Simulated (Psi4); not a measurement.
## Single-point calculation of P₄

P₄, multiplicity 3, computed with B2PLYP/def2-SVPD, UKS (Psi4 1.11).

The geometry is that of the parent species in another charge or spin state. The geometry comes from this level: PBE0-D4/def2-TZVP.

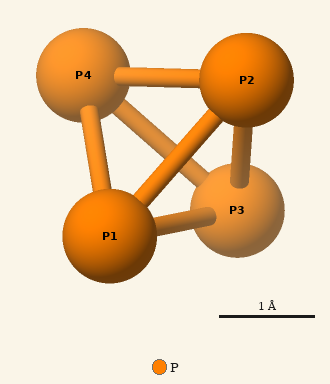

*The structure (ball-and-stick view, seen at a tilt; atoms are numbered from 1 in the order of the input).*

## Input (run_ase.py)
```python
import numpy as np
from ase.calculators.psi4 import Psi4
from ase.io import read

atoms = read('p4.xyz')
calc = Psi4(atoms=atoms, method='b2plyp', basis='def2-SVPD', memory='1600MB', num_threads=1, charge=0, multiplicity=3, label='calc', reference='uks')
calc.psi4.set_options({'puream': True, 'e_convergence': 1e-09, 'd_convergence': 1e-08, 'scf_type': 'pk', 'dft_radial_points': 99, 'dft_spherical_points': 590, 'num_frozen_docc': 20, 'maxiter': 100})
atoms.calc = calc

print(f'energy: {atoms.get_potential_energy():.6f} eV')
```

## File p4.xyz
```
4
P4
P     -0.724800    -0.100000     1.119400
P      1.294900     0.109800     0.315700
P     -0.185000    -1.091700    -0.749800
P     -0.385100     1.081900    -0.685200
```

Launch command:
```bash
python run_ase.py
```

## Log
```
=> Loading Basis Set <=

    Name: DEF2-SVPD
    Role: ORBITAL
    Keyword: BASIS

         ---------------------------------------------------------
                                   SCF
                              UKS Reference
                        1 Threads,   1525 MiB Core
         ---------------------------------------------------------

  ==> Geometry <==

    Molecular point group: c1
    Full point group: C1

    Geometry (in Angstrom), charge = 0, multiplicity = 3:

       Center              X                  Y                   Z               Mass
    ------------   -----------------  -----------------  -----------------  -----------------
         P           -0.724800000000    -0.100000000000     1.119375000000    30.973761998420
         P            1.294900000000     0.109800000000     0.315675000000    30.973761998420
         P           -0.185000000000    -1.091700000000    -0.749825000000    30.973761998420
         P           -0.385100000000     1.081900000000    -0.685225000000    30.973761998420

  Running in c1 symmetry.

  Rotational constants: A =      0.11413  B =      0.11412  C =      0.11412 [cm^-1]
  Rotational constants: A =   3421.49232  B =   3421.34429  C =   3421.28712 [MHz]
  Nuclear repulsion =  327.132424195368571

  Charge       = 0
  Multiplicity = 3
  Electrons    = 60
  Nalpha       = 31
  Nbeta        = 29

  ==> Algorithm <==

  SCF Algorithm Type is PK.
  DIIS enabled.
  MOM disabled.
  Fractional occupation disabled.
  Guess Type is SAD.
  Energy threshold   = 1.00e-09
  Density threshold  = 1.00e-08
  Integral threshold = 1.00e-12

  ==> Primary Basis <==

  Basis Set: DEF2-SVPD
    Blend: DEF2-SVPD
    Number of shells: 40
    Number of basis functions: 96
    Number of Cartesian functions: 104
    Spherical Harmonics?: true
    Max angular momentum: 2

  ==> DFT Potential <==

   => LibXC <=

    Version 7.1.2

   => Composite Functional: B2PLYP <=

    B2PLYP Double Hybrid Exchange-Correlation Functional

    Deriv               =              1
    GGA                 =           TRUE
    Meta                =          FALSE

    Exchange Hybrid     =           TRUE
    MP2 Hybrid          =           TRUE

   => Exchange Functionals <=

    0.4700     XC_GGA_X_B88

   => Exact (HF) Exchange <=

    0.5300               HF

   => Correlation Functionals <=

    0.7300     XC_GGA_C_LYP

   => MP2 Correlation <=

    0.2700       MP2

   => LibXC Density Thresholds  <==

    XC_GGA_C_LYP:  1.00E-14
    XC_GGA_X_B88:  1.00E-15

   => Molecular Quadrature <=

    Radial Scheme          =       TREUTLER
    Pruning Scheme         =           NONE
    Nuclear Scheme         =       TREUTLER

    Blocking Scheme        =         OCTREE
    BS radius alpha        =              1
    Pruning alpha          =              1
    Radial Points          =             99
    Spherical Points       =            590
    Total Points           =         220233
    Total Blocks           =           1739
    Max Points             =            256
    Max Functions          =             93
    Weights Tolerance      =       1.00E-15

  ==> Integral Setup <==

  Using in-core PK algorithm.
   Calculation information:
      Number of atoms:                   4
      Number of AO shells:              40
      Number of primitives:             80
      Number of atomic orbitals:       104
      Number of basis functions:        96

      Integral cutoff                 1.00e-12
      Number of threads:                 1

  Performing in-core PK
  Using 21682992 doubles for integral storage.
  We computed 312145 shell quartets total.
  Whereas there are 336610 unique shell quartets.

  ==> DiskJK: Disk-Based J/K Matrices <==

    J tasked:                  Yes
    K tasked:                  Yes
    wK tasked:                  No
    Memory [MiB]:              648
    Schwarz Cutoff:          1E-12

  Cached 50.0% of DFT collocation blocks in 0.249 [GiB].

  Minimum eigenvalue in the overlap matrix is 1.4830269317E-03.
  Reciprocal condition number of the overlap matrix is 2.0257599664E-04.
    Using symmetric orthogonalization.

  ==> Pre-Iterations <==

  SCF Guess: Superposition of Atomic Densities via on-the-fly atomic UHF (no occupation information).

   -------------------------
    Irrep   Nso     Nmo
   -------------------------
     A         96      96
   -------------------------
    Total      96      96
   -------------------------

  ==> Iterations <==

                        Total Energy        Delta E     RMS |[F,P]|

   @UKS iter SAD: -1364.45055874964191   -1.36445e+03   0.00000e+00
   @UKS iter   1: -1364.14537757347352    3.05181e-01   1.86671e-03 ADIIS/DIIS
   @UKS iter   2: -1364.15771668134653   -1.23391e-02   1.38039e-03 ADIIS/DIIS
   @UKS iter   3: -1364.16743786327379   -9.72118e-03   7.11068e-04 ADIIS/DIIS
   @UKS iter   4: -1364.17163155756839   -4.19369e-03   1.88530e-04 ADIIS/DIIS
   @UKS iter   5: -1364.17266854161926   -1.03698e-03   1.35847e-04 ADIIS/DIIS
   @UKS iter   6: -1364.17336952241112   -7.00981e-04   9.31989e-05 DIIS
   @UKS iter   7: -1364.17400907234219   -6.39550e-04   8.47873e-05 DIIS
   @UKS iter   8: -1364.17482943386108   -8.20362e-04   7.16075e-05 DIIS
   @UKS iter   9: -1364.17588722570667   -1.05779e-03   6.41285e-05 DIIS
   @UKS iter  10: -1364.17662940683908   -7.42181e-04   5.64313e-05 DIIS
   @UKS iter  11: -1364.17710674179830   -4.77335e-04   5.28712e-05 DIIS
   @UKS iter  12: -1364.17768034602568   -5.73604e-04   4.74558e-05 DIIS
   @UKS iter  13: -1364.17855540288474   -8.75057e-04   3.51245e-05 DIIS
   @UKS iter  14: -1364.17849668891358    5.87140e-05   4.83784e-05 DIIS
   @UKS iter  15: -1364.17883984324521   -3.43154e-04   2.61606e-05 DIIS
   @UKS iter  16: -1364.17890789692478   -6.80537e-05   1.34711e-05 DIIS
   @UKS iter  17: -1364.17893119601399   -2.32991e-05   1.41242e-05 DIIS
   @UKS iter  18: -1364.17895808008484   -2.68841e-05   1.03105e-05 DIIS
   @UKS iter  19: -1364.17897352366413   -1.54436e-05   6.30370e-06 DIIS
   @UKS iter  20: -1364.17898259179401   -9.06813e-06   5.26909e-06 DIIS
   @UKS iter  21: -1364.17898742080456   -4.82901e-06   2.64932e-06 DIIS
   @UKS iter  22: -1364.17898856251850   -1.14171e-06   1.94811e-06 DIIS
   @UKS iter  23: -1364.17898894687141   -3.84353e-07   1.29441e-06 DIIS
   @UKS iter  24: -1364.17898912873693   -1.81866e-07   8.18439e-07 DIIS
   @UKS iter  25: -1364.17898920961738   -8.08805e-08   5.13308e-07 DIIS
   @UKS iter  26: -1364.17898924346491   -3.38475e-08   3.32566e-07 DIIS
   @UKS iter  27: -1364.17898925295390   -9.48899e-09   2.10041e-07 DIIS
   @UKS iter  28: -1364.17898925805366   -5.09976e-09   1.32664e-07 DIIS
   @UKS iter  29: -1364.17898925910049   -1.04683e-09   8.87153e-08 DIIS
   @UKS iter  30: -1364.17898925988470   -7.84212e-10   6.45581e-08 DIIS
   @UKS iter  31: -1364.17898926021940   -3.34694e-10   3.97186e-08 DIIS
   @UKS iter  32: -1364.17898926038220   -1.62800e-10   2.35203e-08 DIIS
   @UKS iter  33: -1364.17898926042903   -4.68390e-11   1.75256e-08 DIIS
   @UKS iter  34: -1364.17898926046860   -3.95630e-11   1.38030e-08 DIIS
   @UKS iter  35: -1364.17898926050088   -3.22871e-11   1.09585e-08 DIIS
   @UKS iter  36: -1364.17898926052749   -2.66027e-11   7.98173e-09 DIIS
  Energy and wave function converged.

  ==> Post-Iterations <==

   Electrons on quadrature grid:
      Nalpha   =   31.0000002646 ; deviation = 2.646e-07
      Nbeta    =   29.0000002210 ; deviation = 2.210e-07
      Ntotal   =   60.0000004856 ; deviation = 4.856e-07

   @Spin Contamination Metric:   1.597276919E-02
   @S^2 Expected:                2.000000000E+00
   @S^2 Observed:                2.015972769E+00
   @S   Expected:                1.000000000E+00
   @S   Observed:                1.000000000E+00

    Orbital Energies [Eh]
    ---------------------

    Alpha Occupied:

       1A    -78.290931     2A    -78.290914     3A    -78.287093
       4A    -78.287076     5A     -6.977841     6A     -6.977726
       7A     -6.974838     8A     -6.974760     9A     -5.034615
      10A     -5.034328    11A     -5.031623    12A     -5.031565
      13A     -5.030910    14A     -5.030508    15A     -5.029342
      16A     -5.029304    17A     -5.026254    18A     -5.026120
      19A     -5.025262    20A     -5.025244    21A     -0.951548
      22A     -0.649910    23A     -0.648473    24A     -0.632196
      25A     -0.417481    26A     -0.384135    27A     -0.355319
      28A     -0.355124    29A     -0.335847    30A     -0.322128
      31A     -0.141847

    Alpha Virtual:

      32A      0.007730    33A      0.009832    34A      0.012496
      35A      0.012510    36A      0.016781    37A      0.093748
      38A      0.124273    39A      0.139595    40A      0.140392
      41A      0.143359    42A      0.168105    43A      0.171174
      44A      0.174181    45A      0.183693    46A      0.191291
      47A      0.223430    48A      0.228509    49A      0.229045
      50A      0.290220    51A      0.296859    52A      0.298532
      53A      0.299019    54A      0.305035    55A      0.320490
      56A      0.321075    57A      0.324823    58A      0.333885
      59A      0.333946    60A      0.334878    61A      0.565466
      62A      0.639175    63A      0.645146    64A      0.653308
      65A      0.655137    66A      0.658355    67A      0.663212
      68A      0.668367    69A      0.671384    70A      0.671878
      71A      0.765954    72A      0.766716    73A      0.769559
      74A      0.840625    75A      0.841806    76A      0.854943
      77A      0.860911    78A      0.862303    79A      0.867325
      80A      0.867519    81A      0.868591    82A      0.916054
      83A      0.920741    84A      0.926486    85A      0.936713
      86A      0.948722    87A      0.951333    88A      0.954322
      89A      0.964176    90A      1.188811    91A      1.199044
      92A      1.203210    93A      1.340310    94A      1.445691
      95A      1.451468    96A      1.451786

    Beta Occupied:

       1A    -78.290376     2A    -78.290360     3A    -78.281669
       4A    -78.281651     5A     -6.977207     6A     -6.977103
       7A     -6.968876     8A     -6.968813     9A     -5.031201
      10A     -5.030864    11A     -5.029340    12A     -5.029228
      13A     -5.028611    14A     -5.028574    15A     -5.023739
      16A     -5.023532    17A     -5.021781    18A     -5.021753
      19A     -5.013357    20A     -5.013165    21A     -0.929959
      22A     -0.625977    23A     -0.602709    24A     -0.594303
      25A     -0.397636    26A     -0.343053    27A     -0.335218
      28A     -0.327604    29A     -0.308760

    Beta Virtual:

      30A     -0.149016    31A      0.016337    32A      0.019992
      33A      0.020218    34A      0.024222    35A      0.025104
      36A      0.068120    37A      0.096612    38A      0.129123
      39A      0.148364    40A      0.156038    41A      0.157189
      42A      0.174600    43A      0.178908    44A      0.181239
      45A      0.193742    46A      0.200781    47A      0.234772
      48A      0.241017    49A      0.241364    50A      0.300252
      51A      0.301594    52A      0.312501    53A      0.315083
      54A      0.317884    55A      0.325367    56A      0.329053
      57A      0.330389    58A      0.341168    59A      0.346558
      60A      0.347151    61A      0.571552    62A      0.651995
      63A      0.657614    64A      0.664408    65A      0.668438
      66A      0.670221    67A      0.676039    68A      0.676463
      69A      0.687622    70A      0.688274    71A      0.780483
      72A      0.780900    73A      0.786545    74A      0.857829
      75A      0.863055    76A      0.866770    77A      0.871381
      78A      0.872832    79A      0.884280    80A      0.889945
      81A      0.894830    82A      0.931426    83A      0.932099
      84A      0.939777    85A      0.954851    86A      0.956758
      87A      0.972775    88A      0.974648    89A      0.979640
      90A      1.204007    91A      1.207118    92A      1.223153
      93A      1.344900    94A      1.453074    95A      1.457545
      96A      1.461129

    Final Occupation by Irrep:
              A
    DOCC [    29 ]
    SOCC [     2 ]
    NA   [    31 ]
    NB   [    29 ]

  @UKS Final Energy: -1364.17898926052749

   => Energetics <=

    Nuclear Repulsion Energy =            327.1324241953685714
    One-Electron Energy =               -2538.5422922409306921
    Two-Electron Energy =                 891.5978654887687753
    DFT Exchange-Correlation Energy =     -44.3669867037340850
    Empirical Dispersion Energy =           0.0000000000000000
    VV10 Nonlocal Energy =                  0.0000000000000000
    Total Energy =                      -1364.1789892605274872

  UHF NO Occupations:
  HONO-2 :   29  A 1.9959937
  HONO-1 :   30  A 1.0000000
  HONO-0 :   31  A 1.0000000
  LUNO+0 :   32  A 0.0040063
  LUNO+1 :   33  A 0.0015860
  LUNO+2 :   34  A 0.0007912
  LUNO+3 :   35  A 0.0006777

Computation Completed

Properties will be evaluated at   0.000000,   0.000000,   0.000000 [a0]

Properties computed using the SCF density matrix

 Multipole Moments:

 ------------------------------------------------------------------------------------
     Multipole            Electronic (a.u.)      Nuclear  (a.u.)        Total (a.u.)
 ------------------------------------------------------------------------------------

 L = 1.  Multiply by 2.5417464519 to convert [e a0] to [Debye]
 Dipole X            :         -0.1397420           -0.0000000           -0.1397420
 Dipole Y            :         -0.1830098           -0.0000000           -0.1830098
 Dipole Z            :          0.0567322            0.0000000            0.0567322
 Magnitude           :                                                    0.2371476

 ------------------------------------------------------------------------------------

	total time  =         25 seconds =       0.42 minutes

   => Loading Basis Set <=

    Name: (DEF2-SVPD AUX)
    Role: RIFIT
    Keyword: DF_BASIS_MP2

	 --------------------------------------------------------
	                          DF-MP2
	      2nd-Order Density-Fitted Moller-Plesset Theory
	              UMP2 Wavefunction,   1 Threads

	 --------------------------------------------------------

	 --------------------------------------------------------
	                 NBF =    96, NAUX =   312
	 --------------------------------------------------------
	   CLASS    FOCC     OCC    AOCC    AVIR     VIR    FVIR
	   ALPHA      20      31      11      65      65       0
	    BETA      20      29       9      67      67       0
	 --------------------------------------------------------

	-----------------------------------------------------------
	 ==================> DF-MP2 Energies <====================
	-----------------------------------------------------------
	 Reference Energy          =   -1364.1789892605274872 [Eh]
	 Singles Energy            =      -0.0000000000000000 [Eh]
	 Same-Spin Energy          =      -0.1689485599400887 [Eh]
	 Opposite-Spin Energy      =      -0.4257948902595790 [Eh]
	 Correlation Energy        =      -0.5947434501996677 [Eh]
	 Total Energy              =   -1364.7737327107272449 [Eh]
	-----------------------------------------------------------
	 ================> DF-SCS-MP2 Energies <==================
	-----------------------------------------------------------
	 SCS Same-Spin Scale       =       0.3333333333333333 [-]
	 SCS Opposite-Spin Scale   =       1.2000000000000000 [-]
	 SCS Same-Spin Energy      =      -0.0563161866466962 [Eh]
	 SCS Opposite-Spin Energy  =      -0.5109538683114947 [Eh]
	 SCS Correlation Energy    =      -0.5672700549581909 [Eh]
	 SCS Total Energy          =   -1364.7462593154857586 [Eh]
	-----------------------------------------------------------

    B2PLYP Energy Summary
    ---------------------
    DFT Reference Energy                  = -1364.1789892605274872
    Scaled MP2 Correlation                =    -0.1605807315539103
    @Final double-hybrid DFT total energy = -1364.3395699920813513

	total time  =          0 seconds =       0.00 minutes
```

## Standard output
```
energy: -37125.570707 eV
```

## Key numbers

```csv
quantity,value
outcome,converged
total energy,−1364.339570 hartree
SCF energy,−1364.178989 hartree
basis functions,96
⟨S²⟩,2.016
hardware,"1 thread of Intel Xeon (Granite Rapids), 32 GiB of memory available, shared host"
wall time,26 s
peak memory,0.64 GiB
```
